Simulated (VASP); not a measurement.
# K: formation energy of a vacancy on the K site

Wanted: what a vacancy on the K site costs in K and how the lattice relaxes round it.

Main program and level: VASP 6.6.1; PBEsol; plane waves and PAW (K_pv).

### 1. The host crystal

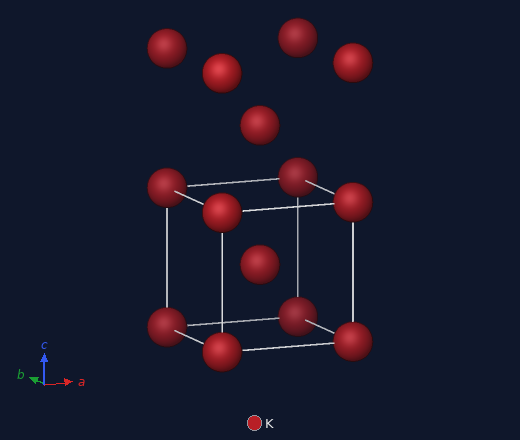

The cell as given, slightly off an axis (potassium red). 1×1×2 cells are drawn. This picture shows the conventional cell, with its axes. Some periodic images of atoms are drawn too.

As a file:

```cif
data_structure
_symmetry_space_group_name_H-M 'Im-3m'
_symmetry_Int_Tables_number 229
_cell_length_a 5.2300
_cell_length_b 5.2300
_cell_length_c 5.2300
_cell_angle_alpha 90.000
_cell_angle_beta 90.000
_cell_angle_gamma 90.000
_cell_volume 143.06
loop_
_atom_site_label
_atom_site_type_symbol
_atom_site_symmetry_multiplicity
_atom_site_Wyckoff_symbol
_atom_site_fract_x
_atom_site_fract_y
_atom_site_fract_z
_atom_site_occupancy
K1 K 2 a 0.00000 0.00000 0.00000 1
```

### 2. The host at zero pressure

The later steps need the crystal at this functional's own lattice; a raised cutoff keeps the stress reliable while the cell changes.

INCAR

```
SYSTEM = K
PREC = Accurate
ENCUT = 350
EDIFF = 1E-06
NELM = 120
ISMEAR = 1
SIGMA = 0.15
LREAL = .FALSE.
ALGO = Normal
GGA = PS
NBANDS = 9
LORBIT = 11
LWAVE = .FALSE.
LCHARG = .FALSE.
KPAR = 8
IBRION = 2
NSW = 40
ISIF = 3
EDIFFG = -0.02
POTIM = 0.4
```

POSCAR

```
K
1.0
   -2.6150000000      2.6150000000      2.6150000000
    2.6150000000     -2.6150000000      2.6150000000
    2.6150000000      2.6150000000     -2.6150000000
K
1
Direct
    0.0000000000      0.0000000000      0.0000000000
```

KPOINTS

```
Automatic mesh
0
Gamma
9 9 9
0 0 0
```

The projector-augmented-wave data sets are K_pv (PBE family, release 64).

Run with:

```sh
mpirun -np 8 vasp_std
```

What it wrote:

```text
[banner, memory and clock lines left out]
running    8 mpi-ranks, on    1 nodes
 distrk:  each k-point on    1 cores,    8 groups
 distr:  one band on    1 cores,    1 groups

 POSCAR found type information on POSCAR K
 POSCAR found :  1 types and       1 ions
|                                                                             |
|           W    W    AA    RRRRR   N    N  II  N    N   GGGG   !!!           |
|           W    W   A  A   R    R  NN   N  II  NN   N  G    G  !!!           |
|           W    W  A    A  R    R  N N  N  II  N N  N  G       !!!           |
|           W WW W  AAAAAA  RRRRR   N  N N  II  N  N N  G  GGG   !            |
|           WW  WW  A    A  R   R   N   NN  II  N   NN  G    G                |
|           W    W  A    A  R    R  N    N  II  N    N   GGGG   !!!           |
|                                                                             |
|     For optimal performance we recommend to set                             |
|       NCORE = 2 up to number-of-cores-per-socket                            |
|     NCORE specifies how many cores store one orbital (NPAR=cpu/NCORE).      |
|     This setting can greatly improve the performance of VASP for DFT.       |
|     The default, NCORE=1 might be grossly inefficient on modern             |
|     multi-core architectures or massively parallel machines. Do your        |
|     Unfortunately you need to use the default for GW and RPA                |
|     calculations (for HF NCORE is supported but not extensively tested      |
|     yet).                                                                   |
|                                                                             |

|                                                                             |
|               ----> ADVICE to this user running VASP <----                  |
|                                                                             |
|     You enforced a specific xc type in the INCAR file but a different       |
|     [... a line on the potential file left out ...]
|     I HOPE YOU KNOW WHAT YOU ARE DOING!                                     |
|                                                                             |

 LDA part: xc-table for (Slater+PW92), standard interpolation
 POSCAR, INCAR and KPOINTS ok, starting setup
 FFT: planning ... GRIDC
 FFT: planning ... GRID_SOFT
 FFT: planning ... GRID
 WAVECAR not read
 entering main loop
       N       E                     dE             d eps       ncg     rms          rms(c)
DAV:   1     0.105454232244E+02    0.10545E+02   -0.26863E+03   646   0.402E+02
DAV:   2    -0.102973212483E+01   -0.11575E+02   -0.11514E+02   722   0.770E+01
DAV:   3    -0.111632145826E+01   -0.86589E-01   -0.86581E-01   900   0.714E+00
DAV:   4    -0.111648954057E+01   -0.16808E-03   -0.16808E-03   770   0.254E-01
DAV:   5    -0.111649014812E+01   -0.60754E-06   -0.60751E-06   851   0.144E-02    0.129E+00
DAV:   6    -0.111541767310E+01    0.10725E-02   -0.24463E-03   716   0.339E-01    0.814E-01
DAV:   7    -0.111542941517E+01   -0.11742E-04   -0.47116E-03   713   0.465E-01    0.540E-02
DAV:   8    -0.111541091191E+01    0.18503E-04   -0.20904E-04   701   0.115E-01    0.171E-02
DAV:   9    -0.111541605699E+01   -0.51451E-05   -0.75422E-06   709   0.221E-02    0.238E-03
DAV:  10    -0.111541580740E+01    0.24959E-06   -0.12579E-06   701   0.772E-03
   1 F= -.11154158E+01 E0= -.11154222E+01  d E =-.111542E+01
 curvature:   0.00 expect dE= 0.000E+00 dE for cont linesearch  0.000E+00
 trial: gam= 0.00000 g(F)=  0.338E-62 g(S)=  0.232E-04 ort = 0.000E+00 (trialstep = 0.100E+01)
 search vector abs. value=  0.232E-04
 reached required accuracy - stopping structural energy minimisation
```

It took 2 s on 8 MPI ranks of Intel Xeon 6975P-C (Granite Rapids), shared host; peak memory 1.2 GiB.

Lines that name or quote the potential files are left out of all logs, and their timing lines are given in words.

From OUTCAR (step 2):

```text
ion  position               nearest neighbor table
   1  0.000  0.000  0.000-

  LATTYP: Found a body centered cubic cell.
 ALAT       =     5.2300000000

 Subroutine GETGRP returns: Found 48 space group operations
 (whereof 48 operations were pure point group operations)

The static configuration has the point symmetry O_h .

 Found     35 irreducible k-points:

   k-points           NKPTS =     35   k-points in BZ     NKDIM =     35   number of bands    NBANDS=      9

   dimension x,y,z NGX =    28 NGY =   28 NGZ =   28
   dimension x,y,z NGXF=    56 NGYF=   56 NGZF=   56

   ENCUT  =  350.0 eV  25.72 Ry    5.07 a.u.   6.91  6.91  6.91*2*pi/ulx,y,z

   NELECT =       7.0000    total number of electrons

 k-points in reciprocal lattice and weights: Automatic mesh
   0.00000000  0.00000000  0.00000000       0.001
   0.11111111  0.00000000  0.00000000       0.016
   0.22222222  0.00000000  0.00000000       0.016
   0.33333333  0.00000000  0.00000000       0.016
   0.44444444  0.00000000  0.00000000       0.016
   0.11111111  0.11111111  0.00000000       0.033
   0.22222222  0.11111111  0.00000000       0.066
   0.33333333  0.11111111  0.00000000       0.066
   0.44444444  0.11111111  0.00000000       0.033
[...]
-0.44444444 -0.44444444  0.33333333       0.011
  -0.44444444  0.44444444  0.44444444       0.008

 average (electrostatic) potential at core
       1 -17.1928

 E-fermi :  -1.1986

 k-point     1 :       0.0000    0.0000    0.0000
  band No.  band energies     occupation
      1     -16.6869      2.00000
      2     -16.6869      2.00000
      3     -16.6869      2.00000
      4      -3.4133      2.00000
      5       3.1447      0.00000
      6       3.1447      0.00000
      7       3.1447      0.00000
      8       4.1181      0.00000
      9       4.1181      0.00000

 k-point     2 :       0.1111    0.0000    0.0000
  band No.  band energies     occupation
      1     -16.6960      2.00000
      2     -16.6899      2.00000
      3     -16.6869      2.00000
      4      -3.2560      2.00000
      5       2.8795      0.00000
      6       2.9430      0.00000
      7       3.2756      0.00000
      8       3.8866      0.00000
      9       4.0775      0.00000

 k-point     3 :       0.2222    0.0000    0.0000
  band No.  band energies     occupation
      1     -16.7187      2.00000
      2     -16.6975      2.00000
      3     -16.6869      2.00000
      4      -2.7973      2.00000
      5       2.0073      0.00000
      6       2.5403      0.00000
      7       3.6623      0.00000
      8       3.8976      0.00000
      9       4.0517      0.00000

  Total       -0.0141682     -0.0141682     -0.0141682      0.0000000     -0.0000000      0.0000000
  in kB       -0.3173591     -0.3173591     -0.3173591      0.0000000     -0.0000000      0.0000000
  external PRESSURE =      -0.3173591 kB  Pullay stress =       0.0000000 kB

  energy-cutoff  :      350.00
  volume of cell :       71.53
      direct lattice vectors                 reciprocal lattice vectors
    -2.615000000  2.615000000  2.615000000     0.000000000  0.191204589  0.191204589
     2.615000000 -2.615000000  2.615000000     0.191204589  0.000000000  0.191204589
     2.615000000  2.615000000 -2.615000000     0.191204589  0.191204589  0.000000000

 POSITION                                       TOTAL-FORCE (eV/Angst)
 -----------------------------------------------------------------------------------
      0.00000      0.00000      0.00000        -0.000000      0.000000     -0.000000
 -----------------------------------------------------------------------------------
    total drift:                               -0.000000     -0.000000     -0.000000

  FREE ENERGIE OF THE ION-ELECTRON SYSTEM (eV)
  ---------------------------------------------------
  free  energy   TOTEN  =        -1.1154158074 eV

  energy  without entropy=       -1.1154348371  energy(sigma->0) =       -1.11542215

 reached required accuracy - stopping structural energy minimisation

 total charge
# of ion       s       p       d       tot
------------------------------------------
    1        0.151   6.015   0.012   6.177

[... 3 further parts left out ...]
```

This run has no spin polarisation. Its electron count is odd, so without a moment it is a metal by construction. The k-mesh is coarse for a metal. The PAW data sets were made with PBE, which is usual practice but a small mismatch for other functionals. The run keeps the 48 symmetry operations of its start, so it cannot find a distortion of lower symmetry.

Little changed from the start: no atom moved by 0.005 Å and no cell edge by 0.1 %.

Numbers from this step:

| Quantity | Value |
| --- | --- |
| electronic cycles | 10 |
| electrons | 7 |
| free energy (TOTEN) | -1.115 eV |
| Fermi energy | -1.199 eV |
| metallic | yes |

The start already met the threshold, so nothing moved.

[end of part 1 of 3]

[Lines on the potential files, build, host, timing and source positions are cut from VASP's logs without a mark.]

[Logs are printed without paths, hosts, clocks, repeated set-up lines and the standing remarks that a program may print on its own settings, such as how far it seeks lower states.]

[Hosts, paths, dates, database ids (printed as entryN), source tags and the programs' standing remarks are cut or masked in the printed files.]

[Runs that stopped without an error message from VASP are left out.]

[In band tables of VASP the shares of atoms and orbitals are scaled to a sum of 1 inside the atoms' spheres.]
